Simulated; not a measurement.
# C2H3Cl: composite energy at a relaxed geometry in Python

The task is a composite energy at a relaxed geometry, for C2H3Cl. SMILES: C=CCl.

All numbers are computed with an electronic-structure code, driven from Python. The levels of theory stand in the script.

### Step 1. Starting point

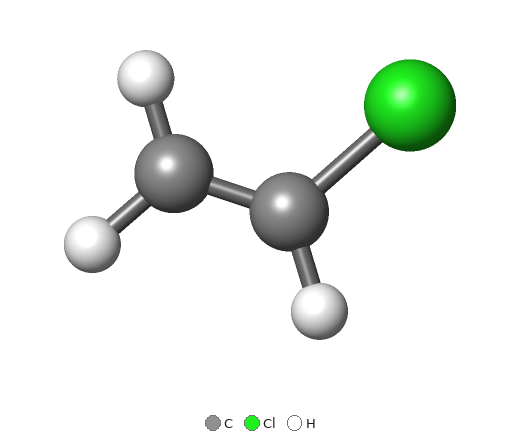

The starting structure, viewed from a chosen angle; carbon grey, chlorine green, hydrogen white.

The script holds or builds the structure itself.

### Step 2. Script

The input, composite.py:

```python
"""Relax C2H3Cl cheaply, then refine its energy."""

import dft as az
import numpy as np

BASIS = "def2-SVP"
FUNCTIONAL = "B3LYP"


def main() -> None:
    molecule = (
        az.Crystal.molecule()
        .atom("C", (-0.4319, 0.1575, -0.5231))
        .atom("C", (0.3829, -0.0185, 0.4527))
        .atom("Cl", (0.8608, -1.5834, 0.8979))
        .atom("H", (-0.8373, -0.6047, -1.107))
        .atom("H", (-0.776, 1.2048, -0.8143))
        .atom("H", (0.8434, 0.7803, 1.0476))
    )

    calculation = molecule.calculation()
    calculation = calculation.basis(gaussian=BASIS).functional(FUNCTIONAL)
    calculation = calculation.accuracy("medium")
    symbols = [site.symbol for site in molecule.cartesian_sites]
    start = np.array([site.position_ang for site in molecule.cartesian_sites], dtype=float)
    summary = calculation.relax(force_tolerance=0.01).run().report
    end = np.array(summary["positions_ang"])
    print("final positions (A) and the move of each atom")
    for symbol, xyz, old in zip(symbols, end, start):
        print(f"{symbol:2s} {xyz[0]:10.5f} {xyz[1]:10.5f} {xyz[2]:10.5f}   {np.linalg.norm(xyz - old):7.4f}")

    minimum = az.Crystal.molecule()
    for symbol, place in zip(symbols, end):
        minimum = minimum.atom(symbol, place.tolist())
    at_minimum = minimum.calculation()
    # MP2 extrapolated to the basis limit, plus the small-basis difference CCSD(T) - MP2
    level = lambda method, basis: at_minimum.basis(gaussian=basis).correlation(method).run().report
    small, large, cluster = level("mp2", "cc-pVDZ"), level("mp2", "cc-pVTZ"), level("ccsd_t", "cc-pVDZ")
    corr = lambda each: (each["free_energy_ev"] - each["reference_energy_ev"]) / 27.211386246
    mp2_limit = (27 * corr(large) - 8 * corr(small)) / 19
    pieces = {"HF / cc-pVTZ": large["reference_energy_ev"] / 27.211386246, "MP2 correlation, DZ-TZ limit": mp2_limit, "CCSD(T) - MP2 / cc-pVDZ": corr(cluster) - corr(small)}
    for name, value in pieces.items():
        print(f"{name:32s} {value:14.6f} Ha")
    print(f"{'sum':32s} {sum(pieces.values()):14.6f} Ha")
    print("T1 diagnostic", round(cluster["correlation"]["coupled_cluster"]["t1_diagnostic"], 4))


if __name__ == "__main__":
    main()
```

### Step 3. What the engine is handed

The package turns the script's settings into the engine's input (first run):

```yaml
crystal:
  periodic: [false, false, false]
  atoms:
    - { symbol: C, position_ang: [-0.4319, 0.1575, -0.5231] }
    - { symbol: C, position_ang: [0.3829, -0.0185, 0.4527] }
    - { symbol: Cl, position_ang: [0.8608, -1.5834, 0.8979] }
    - { symbol: H, position_ang: [-0.8373, -0.6047, -1.107] }
    - { symbol: H, position_ang: [-0.776, 1.2048, -0.8143] }
    - { symbol: H, position_ang: [0.8434, 0.7803, 1.0476] }
accuracy: medium
basis:
  gaussian:
    orbitals: def2-SVP
hamiltonian:
  xc: b3lyp
relax:
  f_tol: 0.01
```

### Step 4. Launch

On the command line:

```sh
python composite.py
```

Standard output:

```text
final positions (A) and the move of each atom
C    -0.45957    0.19408   -0.55191    0.0542
C     0.38832   -0.02321    0.45091    0.0074
Cl    0.91656   -1.60778    0.94428    0.0765
H    -0.88572   -0.62209   -1.13993    0.0611
H    -0.74495    1.21889   -0.80255    0.0361
H     0.82725    0.77611    1.05300    0.0175
HF / cc-pVTZ                        -537.000076 Ha
MP2 correlation, DZ-TZ limit          -0.562807 Ha
CCSD(T) - MP2 / cc-pVDZ               -0.048560 Ha
sum                                 -537.611443 Ha
T1 diagnostic 0.0101
```

Wall time 14 s (1 thread of Arm Neoverse V2, shared host); peak memory 0.28 GiB.

### Step 5. The relaxation of run 0, step by step

The steps of the relaxation:

```csv
step,energy from step 1 (eV),largest force component (eV/Å)
1,0.0000,3.8244
2,-0.1960,1.1715
3,-0.2008,0.5614
4,-0.2227,0.0336
5,-0.2228,0.0177
6,-0.2228,0.0046
```

Step 1 is the start.

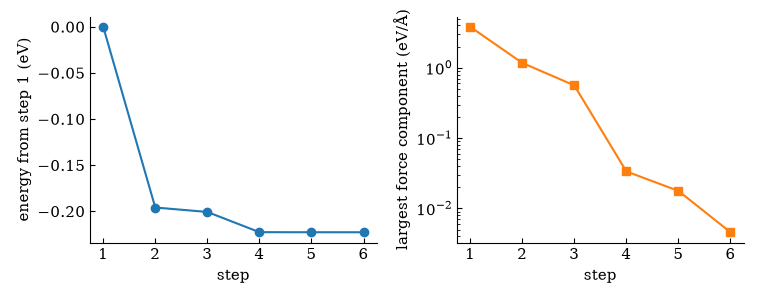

Energy and largest force along the relaxation.

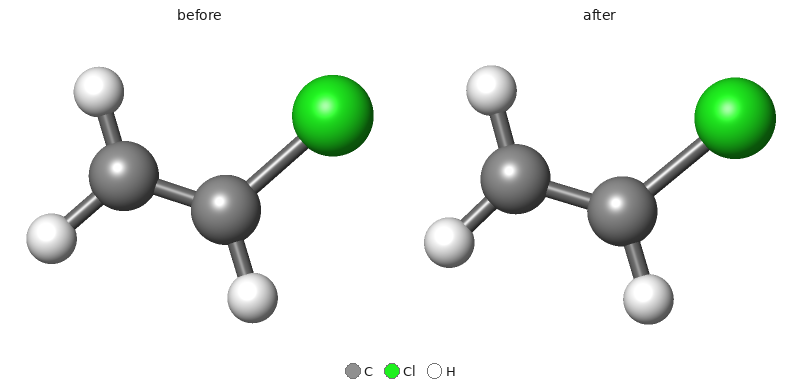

Before and after, at one scale.

Before: Bond lengths: C1–C2 1.283 Å, C2–Cl3 1.696 Å, C1–H4 1.042 Å, C1–H5 1.140 Å, C2–H6 1.097 Å. Angles: C1–C2–Cl3 120.3°, C1–C2–H6 125.4°, Cl3–C2–H6 114.3°, C2–C1–H4 124.9°, C2–C1–H5 120.8°, H4–C1–H5 114.3°.

After: Bond lengths: C1–C2 1.331 Å, C2–Cl3 1.742 Å, C1–H4 1.092 Å, C1–H5 1.093 Å, C2–H6 1.093 Å. Angles: C1–C2–Cl3 123.7°, C1–C2–H6 123.5°, Cl3–C2–H6 112.8°, C2–C1–H4 122.1°, C2–C1–H5 119.5°, H4–C1–H5 118.4°.

Run 0 is this relaxation; the runs after it count from 1.

### Step 6. The engine's runs

From the records of these 3 runs:

```tsv
run	basis	method	energy (eV)	iterations in all	CPU time (s)
1	cc-pVDZ	mp2	-14622.5079	15	0.48
2	cc-pVTZ	mp2	-14626.5619	17	2
3	cc-pVDZ	ccsd_t	-14623.8292	21	1.5
```

### Step 7. Outcome

| quantity | value |
| --- | --- |
| T1 diagnostic | 0.0101 |
| composite energy | -537.611443 Ha |
| runs compared | 3 |

In words: All 3 runs converged, in 15 to 21 cycles. A T1 diagnostic under about 0.02 supports a single-reference treatment, as here. Run 0: After 5 moves the largest shift is 0.077 Å, of atom 3 (Cl). Notes:
- The sum leaves out core correlation, relativity, the Hartree-Fock basis error and zero-point energy; a DZ-TZ extrapolation is rough.
- b3lyp holds the VWN-RPA fit, as in Gaussian; the form of ORCA and Turbomole is b3lyp5.
- Inner cores stay frozen, so this is valence correlation.
- For Al to Cl the sets with a tight d function, cc-pV(X+d)Z, are usual.
- An extrapolation from small basis sets is rough.
